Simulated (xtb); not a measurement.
# Run report: B$_{2}$H$_{4}$Cl$_{2}$, geometry relaxation (part 1 of 2)

- system: B$_{2}$H$_{4}$Cl$_{2}$, SMILES [BH2-]1[Cl+][BH2-][Cl+]1
- method: GFN2-xTB (xtb 6.7.1 later snapshot)

The geometry comes from this level: GFN2-xTB.

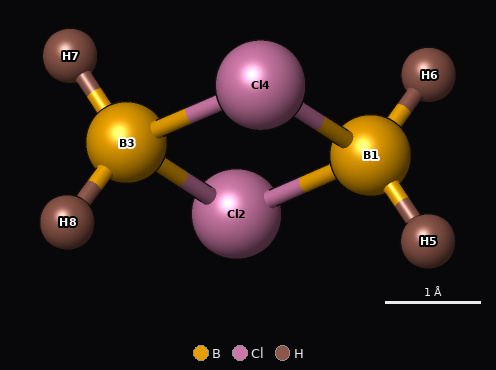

The starting structure (ball-and-stick view, seen at a tilt; atoms are numbered from 1 in the order of the input). Bond lengths as drawn: B–Cl 1.89 Å and B–H 1.18 Å.

### Input (geom.xyz)
```
8

B     -0.350670     1.158840    -0.443780
Cl    -1.121800    -0.030220     0.808250
B      0.351220    -1.159670     0.443610
Cl     1.114490     0.023940    -0.819690
H     -1.043100     1.274870    -1.389840
H      0.012300     2.145660     0.087030
H      1.043490    -1.259540     1.391870
H     -0.005930    -2.153880    -0.077460
```

Hardware: 1 thread of Arm Neoverse V1, 24 GiB of memory available, shared host.

Launched with:
```bash
xtb -u 0 -o vtight --gfn2 -- geom.xyz | tee xtb.out
```

### Output
```
* xtb version 6.7.1
   ID    Z sym.   atoms
    1    5 B      1, 3
    2   17 Cl     2, 4
    3    1 H      5-8

           -------------------------------------------------
          |                Calculation Setup                |
           -------------------------------------------------

          program call               : xtb -u 0 -o vtight --gfn2 -- geom.xyz
          coordinate file            : geom.xyz
          omp threads                :                     1

           -------------------------------------------------
          |                 G F N 2 - x T B                 |
           -------------------------------------------------

      * Hamiltonian:
        H0-scaling (s, p, d)           1.850000    2.230000    2.230000
        zeta-weighting                 0.500000
      * Dispersion:
        s8                             2.700000
        a1                             0.520000
        a2                             5.000000
        s9                             5.000000
      * Repulsion:
        kExp                           1.500000    1.000000
        rExp                           1.000000
      * Coulomb:
        alpha                          2.000000
        third order                    shell-resolved
        anisotropic                    true
        a3                             3.000000
        a5                             4.000000
        cn-shift                       1.200000
        cn-exp                         4.000000
        max-rad                        5.000000

          ...................................................
          :                      SETUP                      :
          :.................................................:
          :  # basis functions                  32          :
          :  # atomic orbitals                  30          :
          :  # shells                           14          :
          :  # electrons                        24          :
          :  max. iterations                   250          :
          :  Hamiltonian                  GFN2-xTB          :
          :  restarted?                      false          :
          :  GBSA solvation                  false          :
          :  PC potential                    false          :
          :  electronic temp.          300.0000000     K    :
          :  accuracy                    1.0000000          :
          :  -> integral cutoff          0.2500000E+02      :
          :  -> integral neglect         0.1000000E-07      :
          :  -> SCF convergence          0.1000000E-05 Eh   :
          :  -> wf. convergence          0.1000000E-03 e    :
          :  Broyden damping             0.4000000          :
          :  net charge                          0          :
          :  unpaired electrons                  0          :
          ...................................................

 iter      E             dE          RMSdq      gap      omega  full diag
   1    -13.3899051 -0.133899E+02  0.112E+01    8.02       0.0  T
   2    -13.7208366 -0.330931E+00  0.759E+00    6.92       1.0  T
   3    -13.7337198 -0.128832E-01  0.379E+00    7.15       1.0  T
   4    -13.7354963 -0.177653E-02  0.127E+00    6.77       1.0  T
   5    -13.7343573  0.113901E-02  0.117E+00    7.15       1.0  T
   6    -13.7464231 -0.120658E-01  0.182E-01    6.95       1.0  T
   7    -13.7464841 -0.609932E-04  0.180E-01    6.95       1.0  T
   8    -13.7464895 -0.540579E-05  0.787E-02    6.95       1.0  T
   9    -13.7464812  0.832612E-05  0.556E-02    6.95       1.0  T
  10    -13.7465074 -0.262154E-04  0.110E-02    6.94       3.2  T
  11    -13.7465082 -0.729682E-06  0.467E-03    6.94       7.6  T
  12    -13.7465083 -0.141900E-06  0.211E-03    6.94      16.7  T
  13    -13.7465083 -0.397319E-07  0.858E-05    6.94     412.2  T
  14    -13.7465083 -0.516351E-10  0.164E-05    6.94    2150.1  T

   *** convergence criteria satisfied after 14 iterations ***

         #    Occupation            Energy/Eh            Energy/eV
      -------------------------------------------------------------
         1        2.0000           -1.0693404             -29.0982
       ...           ...                  ...                  ...
         6        2.0000           -0.5008586             -13.6291
         7        2.0000           -0.4925807             -13.4038
         8        2.0000           -0.4579394             -12.4612
         9        2.0000           -0.4521235             -12.3029
        10        2.0000           -0.4503411             -12.2544
        11        2.0000           -0.4495815             -12.2337
        12        2.0000           -0.4090288             -11.1302 (HOMO)
        13                         -0.1538709              -4.1870 (LUMO)
        14                         -0.1249185              -3.3992
        15                         -0.1078911              -2.9359
        16                         -0.0442301              -1.2036
        17                         -0.0146560              -0.3988
       ...                                ...                  ...
        30                          0.3776047              10.2751
      -------------------------------------------------------------
                  HL-Gap            0.2551579 Eh            6.9432 eV
             Fermi-level           -0.2814499 Eh           -7.6586 eV

 SCC (total)                   0 d,  0 h,  0 min,  0.005 sec
 SCC setup                      ...        0 min,  0.000 sec (  1.130%)
 Dispersion                     ...        0 min,  0.000 sec (  0.457%)
 classical contributions        ...        0 min,  0.000 sec (  0.115%)
 integral evaluation            ...        0 min,  0.001 sec ( 13.259%)
 iterations                     ...        0 min,  0.003 sec ( 61.867%)
 molecular gradient             ...        0 min,  0.001 sec ( 21.732%)
 printout                       ...        0 min,  0.000 sec (  1.162%)

         :::::::::::::::::::::::::::::::::::::::::::::::::::::
         ::                     SUMMARY                     ::
         :::::::::::::::::::::::::::::::::::::::::::::::::::::
         :: total energy             -13.696105141512 Eh    ::
         :: gradient norm              0.000431045072 Eh/a0 ::
         :: HOMO-LUMO gap              6.943200207576 eV    ::
         ::.................................................::
         :: SCC energy               -13.746507166842 Eh    ::
         :: -> isotropic ES            0.050779085465 Eh    ::
         :: -> anisotropic ES          0.001674945289 Eh    ::
         :: -> anisotropic XC         -0.004450184968 Eh    ::
         :: -> dispersion             -0.005375775384 Eh    ::
         :: repulsion energy           0.050402025330 Eh    ::
         :: add. restraining           0.000000000000 Eh    ::
         :: total charge              -0.000000000000 e     ::
         :::::::::::::::::::::::::::::::::::::::::::::::::::::

      -----------------------------------------------------------
     |                   =====================                   |
     |                        A N C O P T                        |
     |                   =====================                   |
     |               Approximate Normal Coordinate               |
     |                Rational Function Optimizer                |
      -----------------------------------------------------------

          ...................................................
          :                      SETUP                      :
          :.................................................:
          :   optimization level         verytight          :
          :   max. optcycles                   200          :
          :   ANC micro-cycles                  20          :
          :   degrees of freedom                18          :
          :.................................................:
          :   RF solver                   davidson          :
          :   write xtbopt.log                true          :
          :   linear?                        false          :
          :   energy convergence         0.1000000E-06 Eh   :
          :   grad. convergence          0.2000000E-03 Eh/α :
          :   maximum RF displ.          1.0000000          :
          :   Hlow (freq-cutoff)         0.1000000E-01      :
          :   Hmax (freq-cutoff)         5.0000000          :
          :   S6 in model hess.         20.0000000          :
          ...................................................

generating ANC from exact Hessian ...
Using Lindh-Hessian (1995)
 Shifting diagonal of input Hessian by    8.0948280525375751E-003
 Lowest  eigenvalues of input Hessian
    0.000000    0.000000    0.000000    0.000000    0.000000    0.000000
    0.010000    0.025166    0.030077    0.038521    0.040379    0.044244
    0.054472    0.059063    0.075775    0.088294    0.303466    0.330752
 Highest eigenvalues
    0.599345    0.677706    0.790186    0.810670    0.832789    0.834125

........................................................................
.............................. CYCLE    1 ..............................
........................................................................

 iter      E             dE          RMSdq      gap      omega  full diag
   1    -13.7465083 -0.137465E+02  0.246E-05    6.94       0.0  T
   2    -13.7465083 -0.317613E-11  0.147E-05    6.94    2403.2  T
   3    -13.7465083 -0.435207E-12  0.806E-06    6.94    4388.5  T
     SCC iter.                  ...        0 min,  0.001 sec
     gradient                   ...        0 min,  0.001 sec
 * total energy  :   -13.6961051 Eh     change       -0.8952838E-12 Eh
   gradient norm :     0.0004310 Eh/α   predicted     0.0000000E+00 (-100.00%)
   displ. norm   :     0.0074493 α      lambda       -0.1196340E-05
   maximum displ.:     0.0041606 α      in ANC's #5, #1, #6, ...

........................................................................
.............................. CYCLE    2 ..............................
........................................................................

 iter      E             dE          RMSdq      gap      omega  full diag
   1    -13.7464516 -0.137465E+02  0.186E-02    6.94       0.0  T
   2    -13.7464516 -0.667626E-08  0.113E-02    6.94       3.1  T
   3    -13.7464516 -0.333465E-08  0.998E-04    6.94      35.4  T
   4    -13.7464516 -0.292285E-08  0.775E-04    6.94      45.6  T
     SCC iter.                  ...        0 min,  0.001 sec
     gradient                   ...        0 min,  0.001 sec
 * total energy  :   -13.6961054 Eh     change       -0.2153859E-06 Eh
   gradient norm :     0.0002870 Eh/α   predicted    -0.5976553E-06 ( 177.48%)
   displ. norm   :     0.0042564 α      lambda       -0.6139396E-06
   maximum displ.:     0.0027543 α      in ANC's #5, #1, #8, ...

........................................................................
.............................. CYCLE    3 ..............................
........................................................................

 iter      E             dE          RMSdq      gap      omega  full diag
   1    -13.7464454 -0.137464E+02  0.112E-02    6.94       0.0  T
   2    -13.7464454 -0.197102E-08  0.686E-03    6.94       5.2  T
   3    -13.7464454 -0.158655E-08  0.501E-04    6.94      70.6  T
   4    -13.7464454 -0.273838E-09  0.378E-04    6.94      93.6  T
     SCC iter.                  ...        0 min,  0.001 sec
     gradient                   ...        0 min,  0.001 sec
 * total energy  :   -13.6961058 Eh     change       -0.4628725E-06 Eh
   gradient norm :     0.0001103 Eh/α   predicted    -0.3058928E-06 ( -33.91%)
   displ. norm   :     0.0034636 α      lambda       -0.1027807E-06
   maximum displ.:     0.0031646 α      in ANC's #1, #6, #9, ...

........................................................................
.............................. CYCLE    4 ..............................
........................................................................

 iter      E             dE          RMSdq      gap      omega  full diag
   1    -13.7464573 -0.137465E+02  0.691E-03    6.94       0.0  T
   2    -13.7464573 -0.738329E-09  0.424E-03    6.94       8.3  T
   3    -13.7464573 -0.813468E-09  0.376E-04    6.94      94.0  T
   4    -13.7464573 -0.255767E-09  0.208E-04    6.94     169.6  T
     SCC iter.                  ...        0 min,  0.001 sec
     gradient                   ...        0 min,  0.001 sec
 * total energy  :   -13.6961059 Eh     change       -0.8178007E-07 Eh
   gradient norm :     0.0000531 Eh/α   predicted    -0.5345129E-07 ( -34.64%)
   displ. norm   :     0.0028188 α      lambda       -0.5385505E-07
   maximum displ.:     0.0027604 α      in ANC's #1, #6, #3, ...

   *** GEOMETRY OPTIMIZATION CONVERGED AFTER 4 ITERATIONS ***

------------------------------------------------------------------------
 total energy gain   :        -0.0000008 Eh       -0.0005 kcal/mol
 total RMSD          :         0.0035622 a0        0.0019 Å
 total power (kW/mol):        -0.0004989 (step)   -0.1791 (real)
------------------------------------------------------------------------
```

The xtb run behind this (8 atoms in its input) took 0.04 s on one thread of Arm Neoverse V1. The machine was shared with other jobs, which can slow a run.
